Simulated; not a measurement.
## Simulated STM of Pd(110)-(1x2)-I, longbridge site

What would an STM show on Pd(110)-(1x2)-I, longbridge site at several biases?

Main program and level: unnamed code; plane-wave DFT, r2SCAN, built-in PAW, in the first sound run; inputs show where later runs differ.

### Step 1. The starting structure

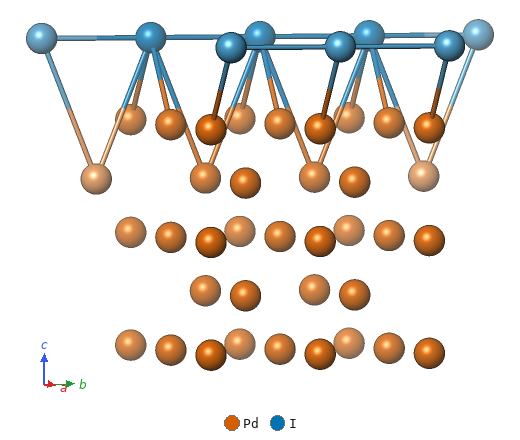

Start, viewed from the side, with the c axis up; palladium orange, iodine blue. 1×2×1 cells are drawn. Some periodic images of atoms are drawn too.

The cell holds 11 atoms: 10 Pd and 1 I. Cell: a = 7.780 Å, b = 2.751 Å, c = 24.564 Å, α = 90.0°, β = 90.0°, γ = 90.0°. Vacuum lies along c.

### Step 2. Relaxation

The structure is relaxed first, because levels and dipoles at a surface follow the positions of the outer atoms.

File input.yaml:

```yaml
crystal:
  lattice:
    - [7.78, 0.0, 0.0]
    - [0.0, 2.7506453788, 0.0]
    - [0.0, 0.0, 24.5639373585]
  atoms:
    - { symbol: Pd, position: [0.0, 0.0, 0.3460357302] }
    - { symbol: Pd, position: [0.5, 0.0, 0.3460357302] }
    - { symbol: Pd, position: [0.25, 0.5, 0.402025235] }
    - { symbol: Pd, position: [0.75, 0.5, 0.402025235] }
    - { symbol: Pd, position: [0.0, 0.0, 0.4580147398] }
    - { symbol: Pd, position: [0.5, 0.0, 0.4580147398] }
    - { symbol: Pd, position: [0.25, 0.5, 0.5140042447] }
    - { symbol: Pd, position: [0.75, 0.5, 0.5140042447] }
    - { symbol: Pd, position: [0.0, 0.0, 0.5699937495] }
    - { symbol: Pd, position: [0.5, 0.0, 0.5699937495] }
    - { symbol: I, position: [0.25, 0.0, 0.6539642698] }
kpoints:
  mp_grid: { grid: [4, 10, 1] }
hamiltonian:
  xc: r2scan
scf:
  occupations: { method: fermi_dirac, width: 0.1 }
  convergence: { dr2_threshold: 1.0e-08 }
efield:
  axis: 3
  dipole_correction: true
  ramp_position: 0.97
  ramp_width: 0.06
relax:
  f_tol: 0.015
  max_steps: 90
  constraints: [{ sites: [0, 1, 2, 3] }]
output:
  write_potential: true
  write_density: true
  volumetric_format: npy
```

Launch:

```bash
$ dft run input.yaml --threads 4 --pin off --max-ram 12288MiB --backend cpu --events-out ev --progress --plain --runs-dir out
```

Numbers of over 12 decimals in the logs are rounded to 6 here.

What it wrote:

```text
Engine: dft, aarch64-unknown-linux-gnu
Pseudopotentials: kind: paw
Pseudopotential: Pd, paw, valence charge 18, recommended cutoff 500 eV (meta_gga), Pd.paw
Pseudopotential: I, paw, valence charge 17, recommended cutoff 500 eV (meta_gga), I.paw
Functional definition: r2SCAN
  parameter k0 = 0.174
  parameter k1 = 0.065
  parameter a1 = 4.9479
  exchange = r2scan_x(k0 = k0, k1 = k1, a1 = a1)
  correlation = r2scan_c
Crystal: 11 atoms, lattice volume = 525.669 Å³
Basis set: ecut = 500 eV, 13179 PW (Γ), exchange–correlation on 240×96×720 points (64 copies of the dense FFT grid, shifted against one another)
Bands: 119, of which v1, the nominal top of the filled ones, is band 99 counted from 1 (98 counted from 0)
Symmetry: 4 space group operations
Space group: Pmm2 (ITA 25), of the structure as read, at distance tolerance 8.1e-5 Å
k-points: 18 of 40
Non-local potential: Pd, projectors of the file, l = 0: 2, l = 1: 2, l = 2: 2, l = 3: 1
Non-local potential: I, projectors of the file, l = 0: 2, l = 1: 2, l = 2: 2, l = 3: 2
PAW form: soft (Blöchl's): semilocal exchange-correlation on the pseudo side does not see the compensation charge
PAW frozen core: Pd, regenerated for the run's functional (the file was generated under x = pbe(κ = 0.804, μ = 0.219515), c = pbe(β = 0.066725))
PAW frozen core: I, regenerated for the run's functional (the file was generated under x = pbe(κ = 0.804, μ = 0.219515), c = pbe(β = 0.066725))
PAW one-centre angular grid: Pd, 590 points (default); XC on 160 Gauss nodes
PAW one-centre angular grid: I, 590 points (default); XC on 160 Gauss nodes
Initial density: superposition of atomic densities (neutral atoms: chi_scale 0, normalization atom), corrected by the library's trained network
Initial wavefunctions: pseudopotential atomic-orbital guess
Functional: x = r2scan, c = r2scan; τ floored in thin density (d = 2e-4 eV/Å³)
SCF iter   1: F=—  HF=-77381.419748 eV  |F-HF|=—  |Δ(HF+E_count)|=         —  Δρ=1.18e-2  dr2=1.05e0  dr2_τ=1.03e-1  ethr=1.77e-3  p=0.056 e·Å  D=1.93e-2 V/Å  ΔV_dip=-0.47 eV  dr2_dipole=2.85e-2  V_vac-E_F(+/−)=4.42/4.89 eV  ⟨swp⟩=8.1  Hψ=9827  notcnv=0  defer=84
efield: sawtooth ramp at fractional position 0.9700 (set: `efield.ramp_position`, or a place that a band, a saddle search or an elastic batch's reference lends), width 0.0600; the density the first Hamiltonian is built on has a dipole p = 0.056 e·Å; the dipole correction subtracts the counter field D = 1.93e-2 V/Å, which shifts the + side's vacuum level by -0.47 eV against the − side's; the planar-averaged density in the ramp window peaks in size at 6.5e-6 e/Å³
preconditioner: auto → LDOS  [metal: Δε(μ)=0.012 eV  Ē_g=7.281 eV  σ=0.100 eV  W_gap=0.03  n_scr=84 (ndim 8)  ℏωp=16.8 eV  f_vac=0.612  D(μ)=18.85/eV (n_scr^D=146)  β→1.0]
SCF iter   2: F=—  HF=-77381.660270 eV  |F-HF|=—  |Δ(HF+E_count)|=   2.41e-1  Δρ=1.12e-2  dr2=6.33e-1  dr2_τ=3.43e-2  ethr=5.31e-4  p=0.036 e·Å  D=1.24e-2 V/Å  ΔV_dip=-0.30 eV  dr2_dipole=8.18e-3  V_vac-E_F(+/−)=4.47/4.77 eV  ⟨swp⟩=2.4  Hψ=3637  notcnv=0  defer=158
SCF iter   3: F=—  HF=-77381.509980 eV  |F-HF|=—  |Δ(HF+E_count)|=   1.50e-1  Δρ=2.19e-3  dr2=1.16e-1  dr2_τ=3.58e-3  ethr=3.21e-4  p=0.044 e·Å  D=1.51e-2 V/Å  ΔV_dip=-0.37 eV  dr2_dipole=6.28e-3  V_vac-E_F(+/−)=4.43/4.80 eV  ⟨swp⟩=2.0  Hψ=3132  notcnv=0  defer=158
SCF iter   4: F=—  HF=-77381.505618 eV  |F-HF|=—  |Δ(HF+E_count)|=   4.36e-3  Δρ=1.40e-3  dr2=2.01e-2  dr2_τ=3.60e-4  ethr=5.88e-5  p=0.044 e·Å  D=1.52e-2 V/Å  ΔV_dip=-0.37 eV  dr2_dipole=6.76e-4  V_vac-E_F(+/−)=4.45/4.82 eV  ⟨swp⟩=2.1  Hψ=3203  notcnv=0  defer=161
SCF iter   5: F=—  HF=-77381.504795 eV  |F-HF|=—  |Δ(HF+E_count)|=   8.23e-4  Δρ=5.62e-4  dr2=6.19e-3  dr2_τ=1.63e-4  ethr=1.02e-5  p=0.041 e·Å  D=1.41e-2 V/Å  ΔV_dip=-0.35 eV  dr2_dipole=6.14e-5  V_vac-E_F(+/−)=4.45/4.80 eV  ⟨swp⟩=2.0  Hψ=2961  notcnv=0  defer=161
SCF iter   6: F=—  HF=-77381.504590 eV  |F-HF|=—  |Δ(HF+E_count)|=   2.05e-4  Δρ=2.92e-4  dr2=9.67e-4  dr2_τ=1.11e-5  ethr=3.14e-6  p=0.041 e·Å  D=1.40e-2 V/Å  ΔV_dip=-0.34 eV  dr2_dipole=9.29e-6  V_vac-E_F(+/−)=4.46/4.80 eV  ⟨swp⟩=2.0  Hψ=2585  notcnv=0  defer=161
SCF iter   7: F=—  HF=-77381.504593 eV  |F-HF|=—  |Δ(HF+E_count)|=   2.68e-6  Δρ=1.59e-4  dr2=3.46e-4  dr2_τ=3.81e-6  ethr=4.91e-7  p=0.041 e·Å  D=1.40e-2 V/Å  ΔV_dip=-0.34 eV  dr2_dipole=1.91e-5  V_vac-E_F(+/−)=4.46/4.81 eV  ⟨swp⟩=1.9  Hψ=2380  notcnv=0  defer=161
SCF iter   8: F=—  HF=-77381.504583 eV  |F-HF|=—  |Δ(HF+E_count)|=   9.77e-6  Δρ=5.90e-5  dr2=3.58e-5  dr2_τ=7.99e-7  ethr=1.76e-7  p=0.041 e·Å  D=1.40e-2 V/Å  ΔV_dip=-0.34 eV  dr2_dipole=1.84e-7  V_vac-E_F(+/−)=4.46/4.81 eV  ⟨swp⟩=1.7  Hψ=2135  notcnv=0  defer=161
SCF iter   9: F=—  HF=-77381.504581 eV  |F-HF|=—  |Δ(HF+E_count)|=   1.64e-6  Δρ=2.64e-5  dr2=6.74e-6  dr2_τ=1.38e-7  ethr=1.81e-8  p=0.041 e·Å  D=1.41e-2 V/Å  ΔV_dip=-0.35 eV  dr2_dipole=1.12e-7  V_vac-E_F(+/−)=4.46/4.81 eV  ⟨swp⟩=2.0  Hψ=2744  notcnv=0  defer=161
SCF iter  10: F=—  HF=-77381.504540 eV  |F-HF|=—  |Δ(HF+E_count)|=   4.11e-5  Δρ=1.44e-5  dr2=2.41e-6  dr2_τ=1.96e-8  ethr=3.42e-9  p=0.041 e·Å  D=1.41e-2 V/Å  ΔV_dip=-0.35 eV  dr2_dipole=5.91e-8  V_vac-E_F(+/−)=4.46/4.81 eV  ⟨swp⟩=1.8  Hψ=2319  notcnv=0  defer=161
SCF iter  11: F=—  HF=-77381.504540 eV  |F-HF|=—  |Δ(HF+E_count)|=   1.69e-7  Δρ=5.28e-6  dr2=2.96e-7  dr2_τ=7.06e-9  ethr=1.22e-9  p=0.041 e·Å  D=1.41e-2 V/Å  ΔV_dip=-0.35 eV  dr2_dipole=1.39e-8  V_vac-E_F(+/−)=4.46/4.81 eV  ⟨swp⟩=1.8  Hψ=2347  notcnv=0  defer=161
SCF iter  12: F=—  HF=-77381.504540 eV  |F-HF|=—  |Δ(HF+E_count)|=   1.57e-8  Δρ=2.78e-6  dr2=6.20e-8  dr2_τ=3.28e-9  ethr=1.50e-10  p=0.041 e·Å  D=1.41e-2 V/Å  ΔV_dip=-0.35 eV  dr2_dipole=6.98e-10  V_vac-E_F(+/−)=4.46/4.81 eV  ⟨swp⟩=2.0  Hψ=3052  notcnv=0  defer=161
SCF iter  13: F=-77381.504540 eV  HF=-77381.504540 eV  |F-HF|=1.23e-8  |Δ(HF+E_count)|=   1.20e-8  Δρ=8.28e-7  dr2=7.86e-9  dr2_τ=1.80e-10  ethr=5.08e-12  p=0.041 e·Å  D=1.41e-2 V/Å  ΔV_dip=-0.35 eV  dr2_dipole=2.90e-10  V_vac-E_F(+/−)=4.46/4.81 eV  ⟨swp⟩=7.8  Hψ=14512  notcnv=0
SCF 1 converged in 13 iterations: F = -77381.504540 eV  dr2 = 7.86e-9
  greatest PAW one-centre occupation: 1.003 electrons in one spin orbital (limit 2), on the Pd atom at site 0 (counted from 0), in its partial waves of l = 0
relax step   1: F+E_penalty+E_count = -77381.50454045 eV  Δ(F+E_penalty+E_count) = +0.000e0 eV  max|allowed force component| = 5.065e-1 eV/Å  Δτ_max = 0.0000 Å  (13 SCF iters, accepted)
Initial density: handed on by an earlier stage of this run
Initial wavefunctions: those handed on with the density
[...]
NSCF: frozen V_eff on 18 k-points
the band table was solved once a step of the walk had ended and its energy, with any forces and stress, was formed, with the checks that follow a solve (12120 applications of the Hamiltonian). They found nothing against the state; the energy, forces and stress were not computed again (output.eigenvalues in the input reference)
iter 1 solved again at ethr=2.72e-12 eV; its pass at ethr=3.10e-3 eV (dr2=5.35e-9 eV) is discarded
SCF iter   1: F=—  HF=-77381.555422 eV  |F-HF|=—  |Δ(HF+E_count)|=         —  Δρ=7.36e-7  dr2=5.38e-9  dr2_τ=1.71e-10  ethr=2.72e-12  p=0.058 e·Å  D=2.01e-2 V/Å  ΔV_dip=-0.49 eV  dr2_dipole=5.70e-11  V_vac-E_F(+/−)=4.32/4.82 eV  ⟨swp⟩=2.1  Hψ=7507  notcnv=0
efield: sawtooth ramp at fractional position 0.9700 (kept from the solve that this one continues, or follows in the run), width 0.0600; the density the first Hamiltonian is built on has a dipole p = 0.058 e·Å; the dipole correction subtracts the counter field D = 2.01e-2 V/Å, which shifts the + side's vacuum level by -0.49 eV against the − side's; the planar-averaged density in the ramp window peaks in size at 1.5e-6 e/Å³
preconditioner: auto → LDOS  [metal: Δε(μ)=0.008 eV  Ē_g=7.271 eV  σ=0.100 eV  W_gap=0.02  n_scr=84 (ndim 8)  ℏωp=16.8 eV  f_vac=0.614  D(μ)=18.92/eV (n_scr^D=146)  β→1.0]
iter 2 met the thresholds in force, and the SCF goes on: an eigenvalue changes by 8.33 meV, over its tolerance of 3.16 meV (output.eigenvalues, Limitations)
SCF iter   2: F=-77381.555422 eV  HF=-77381.555422 eV  |F-HF|=3.41e-9  |Δ(HF+E_count)|=   5.54e-9  Δρ=5.56e-7  dr2=2.72e-9  dr2_τ=9.06e-11  ethr=2.72e-12  p=0.058 e·Å  D=2.01e-2 V/Å  ΔV_dip=-0.49 eV  dr2_dipole=3.45e-11  V_vac-E_F(+/−)=4.32/4.82 eV  ⟨swp⟩=8.1  Hψ=12361  notcnv=0
iter 3 met the thresholds in force, and the SCF goes on: an eigenvalue changes by 7.80 meV, over its tolerance of 3.16 meV (output.eigenvalues, Limitations)
SCF iter   3: F=-77381.555422 eV  HF=-77381.555422 eV  |F-HF|=4.16e-9  |Δ(HF+E_count)|=  3.93e-10  Δρ=3.01e-7  dr2=1.24e-9  dr2_τ=2.51e-11  ethr=1.38e-12  p=0.058 e·Å  D=2.01e-2 V/Å  ΔV_dip=-0.49 eV  dr2_dipole=3.02e-11  V_vac-E_F(+/−)=4.32/4.82 eV  ⟨swp⟩=6.0  Hψ=12337  notcnv=0
Mixer restart at iter 3: flushing history
SCF iter   4: F=-77381.555422 eV  HF=-77381.555422 eV  |F-HF|=5.63e-7  |Δ(HF+E_count)|=   1.89e-8  Δρ=3.75e-6  dr2=4.44e-7  dr2_τ=5.34e-9  ethr=1.00e-12  p=0.058 e·Å  D=2.01e-2 V/Å  ΔV_dip=-0.49 eV  dr2_dipole=1.29e-7  V_vac-E_F(+/−)=4.32/4.82 eV  ⟨swp⟩=3.0  Hψ=4293  notcnv=0  κ⁻¹=1.0e0(r=1)
SCF iter   5: F=-77381.555421 eV  HF=-77381.555422 eV  |F-HF|=1.19e-6  |Δ(HF+E_count)|=   1.82e-9  Δρ=4.75e-6  dr2=9.52e-7  dr2_τ=8.60e-9  ethr=1.00e-12  p=0.058 e·Å  D=2.01e-2 V/Å  ΔV_dip=-0.49 eV  dr2_dipole=2.52e-7  V_vac-E_F(+/−)=4.32/4.82 eV  ⟨swp⟩=2.1  Hψ=2986  notcnv=0  κ⁻¹=2.9e-2(r=2)
SCF iter   6: F=-77381.555422 eV  HF=-77381.555422 eV  |F-HF|=2.01e-8  |Δ(HF+E_count)|=   1.47e-8  Δρ=1.13e-6  dr2=2.08e-8  dr2_τ=4.84e-10  ethr=1.00e-12  p=0.058 e·Å  D=2.01e-2 V/Å  ΔV_dip=-0.49 eV  dr2_dipole=2.51e-10  V_vac-E_F(+/−)=4.32/4.82 eV  ⟨swp⟩=2.1  Hψ=3656  notcnv=0  κ⁻¹=1.2e-3(r=3)
SCF iter   7: F=-77381.555422 eV  HF=-77381.555422 eV  |F-HF|=4.87e-9  |Δ(HF+E_count)|=  7.13e-10  Δρ=5.50e-7  dr2=4.44e-9  dr2_τ=1.17e-10  ethr=1.00e-12  p=0.058 e·Å  D=2.01e-2 V/Å  ΔV_dip=-0.49 eV  dr2_dipole=8.99e-11  V_vac-E_F(+/−)=4.32/4.82 eV  ⟨swp⟩=7.1  Hψ=13010  notcnv=0
SCF 5 converged in 7 iterations: F = -77381.555422 eV  dr2 = 4.44e-9
NSCF: frozen V_eff on 18 k-points
the band table was solved once a step of the walk had ended and its energy, with any forces and stress, was formed, with the checks that follow a solve (9310 applications of the Hamiltonian). They found nothing against the state; the energy, forces and stress were not computed again (output.eigenvalues in the input reference)
WARN: The output density's exchange-correlation potential varies sharply where the density is thin. Do not read a vacuum level from v_tot or v_xc, or from such a field of the output density. On a cell that repeats whose density bears no net charge and no dipole along the vacuum's axis use v_es (v_loc + v_h of the components); under efield.dipole_correction with no amplitude use v_es + v_field, which holds any externa [...]
SCF converged after 7 iterations
an eigenvalue changed by more than its tolerance at an iteration that met the thresholds in force, so the SCF went on 2 times, its first undamped step at iteration 3: the last check found none over its tolerance
Free energy (F): -77381.555422 eV
Harris-Foulkes:  -77381.555422 eV  (|F-HF|=4.87e-9)
Internal energy: -77380.952442 eV  (E = F + TS)
E sigma→0 (E₀):  -77381.253932 eV
Entropy (-TS):   -0.602980 eV (-54.816 meV/atom)
Fermi energy:    3.065182 eV
Dipole field:    D = 0.020135 V/Å  (p = 0.058494 e·Å, saw-weighted, corrected)
Work function:   Φ+ = 4.3226 eV   Φ− = 4.8172 eV
Levels:          The Fermi level and band energies are counted from a zero that moves with the ramp; work functions are not
--- Per-component energies (eV) ---
  E_band       = -4943.691354
  E_kinetic    = 5342.912793
  E_local      = -327592.711968  (includes V_loc(G=0)·N_el)
  E_nonlocal   = 2091.475554
  E_hartree    = 160698.973530
  E_xc         = -1717.487338
  E_vxc        = -2456.248719  (∫ρ·V_xc dr)
  E_paw        = -42562.538057  (= ΣΔE_a)
  E_vpaw       = -3909.018189  (= ΣTr[D̂ρ^β])
  E_aug_tail   = 0.001066  (compensation charges beyond the density's cutoff)
  E_vtau       = 179.560284  (kinetic-family band-sum trace: ∫τ·v_τ [+ j·A + Jᵃ·Aᵃ] dr)
  E_efield     = 0.000589  (sawtooth field / dipole correction)
  E_vefield    = 2.386962  (∫n·V_field dr)
  E_ewald      = 126362.869202
  E_core_change = -4.447813  (= ΣΔE_core)
  E_smearing   = -0.602980  (= −TS)
  E_closure    = 0.000000  (closes the sum)
  Σ components = -77381.555422   (vs F -77381.555422, Δ=0.00e0)
--- Forces (eV/Å), atoms counted from 1 ---
  atom   1  Pd     0.01070570     0.00000000     0.40879770
  atom   2  Pd    -0.01070570     0.00000000     0.40879770
  atom   3  Pd     0.00000000     0.00000000    -0.50360555
  atom   4  Pd     0.00000000     0.00000000    -0.31754155
  atom   5  Pd    -0.00235780     0.00000000     0.00080862
  atom   6  Pd     0.00235780     0.00000000     0.00080862
  atom   7  Pd     0.00000000     0.00000000     0.00312514
  atom   8  Pd     0.00000000     0.00000000     0.00044404
  atom   9  Pd     0.00170476     0.00000000    -0.00073761
  atom  10  Pd    -0.00170476     0.00000000    -0.00073761
  atom  11  I      0.00000000     0.00000000    -0.00015845
  max |Σ_I F_I| component: 1.04e-6 eV/Å
--- Band table (eV; the first three rows and the last of 18) ---
  k-point 0: bands = [... 95 lower, 2.8303, 2.8508, 2.9097, 2.9448, 2.9809, 3.1197, 3.2666, 3.3773, ... 16 higher]
  k-point 1: bands = [... 95 lower, 2.6209, 2.6959, 2.7145, 3.0109, 3.0723, 3.1532, 3.2744, 3.8924, ... 16 higher]
  k-point 2: bands = [... 95 lower, 2.5003, 2.5046, 2.6957, 2.7489, 2.9726, 3.2725, 3.6757, 3.8788, ... 16 higher]
  k-point 17: bands = [... 95 lower, 3.1772, 3.1977, 3.3883, 3.5508, 5.6206, 5.7179, 5.9741, 6.0903, ... 16 higher]
--- Relaxed structure (4 steps of the walk, 4 accepted, 0 SCFs on fresh bases) ---
  F+E_penalty+E_count = -77381.55542220 eV   max|allowed force component| = 3.120e-3 eV/Å
  atoms:
    - { symbol: Pd, position: [0.0, 0.0, 0.3460357302] }
    - { symbol: Pd, position: [0.5, 0.0, 0.3460357302] }
    - { symbol: Pd, position: [0.25, 0.5, 0.402025] }
    - { symbol: Pd, position: [0.75, 0.5, 0.402025] }
    - { symbol: Pd, position: [-0.00452661, 0.0, 0.458659] }
    - { symbol: Pd, position: [0.504527, 0.0, 0.458659] }
    - { symbol: Pd, position: [0.25, 0.5, 0.513180] }
    - { symbol: Pd, position: [0.75, 0.5, 0.519444] }
    - { symbol: Pd, position: [0.00556474, 0.0, 0.571546] }
    - { symbol: Pd, position: [0.494435, 0.0, 0.571546] }
    - { symbol: I, position: [0.25, 0.0, 0.651267] }
```

The job ended after 7.1 min (4 threads of Arm Neoverse V1, shared host; peak memory 3.4 GiB).

Step by step:

| step | energy less that of the first step (eV) | largest force component (eV/Å) |
| --- | --- | --- |
| 1 | 0.0000 | 0.5065 |
| 2 | -0.0453 | 0.2017 |
| 3 | -0.0507 | 0.0270 |
| 4 | -0.0509 | 0.0031 |

Forces are held to the 4 operations that the run works with; a distortion that breaks them can't arise in this run.

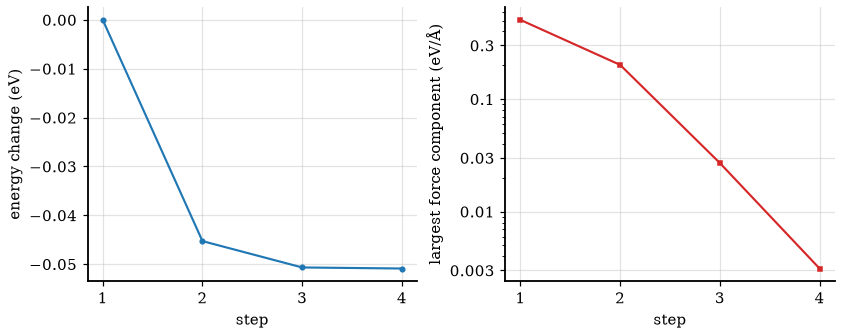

Energy and largest force along the relaxation.

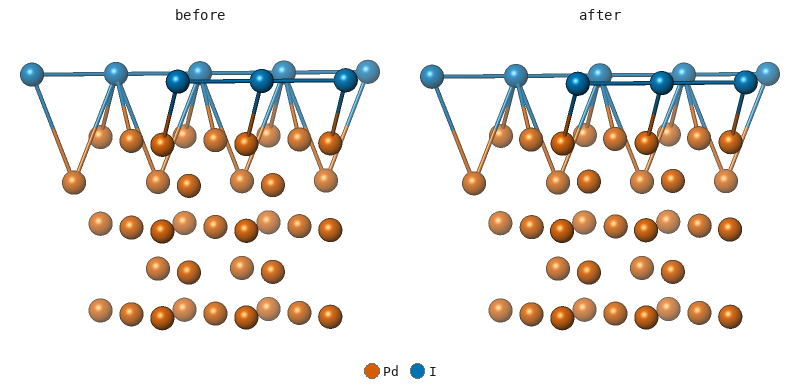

Before and after, at one scale.

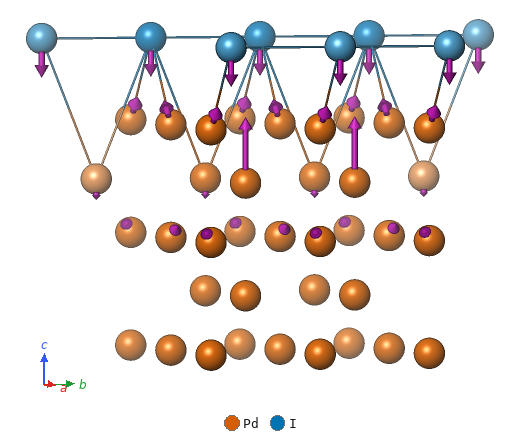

Displacements in the relaxation, exaggerated; the longest in the cell stands for 0.13 Å. 1×2×1 cells are drawn. Some periodic images of atoms are drawn too.

The atoms that moved most (Å):

| atom | dx | dy | dz | length |
| --- | --- | --- | --- | --- |
| Pd8 | 0.000 | 0.000 | 0.134 | 0.134 |
| I11 | 0.000 | 0.000 | -0.066 | 0.066 |
| Pd9 | 0.043 | 0.000 | 0.038 | 0.058 |
| Pd10 | -0.043 | 0.000 | 0.038 | 0.058 |
| Pd6 | 0.035 | 0.000 | 0.016 | 0.039 |
| Pd5 | -0.035 | 0.000 | 0.016 | 0.039 |
| Pd7 | 0.000 | 0.000 | -0.020 | 0.020 |

This step gave:

```
energy at zero smearing        : -77381.2539 eV
work function, upper face      : 4.323 eV
work function, lower face      : 4.817 eV
dipole along the normal        : 0.05849 e·Å
step between the vacuum levels : -0.4946 eV
```

The relaxation took 4 steps and lowered the energy by 0.051 eV; the largest force on the free atoms ends at 0.0031 eV/Å.

The work function of the upper face is 4.32 eV.

(Part 1 of 3 ends here.)

[Logs are printed without paths, hosts, clocks, repeated set-up lines and the standing remarks that a program may print on its own settings, such as how far it seeks lower states.]

[Hosts, paths, dates, database ids (printed as entryN), source tags and the programs' standing remarks are cut or masked in the printed files.]
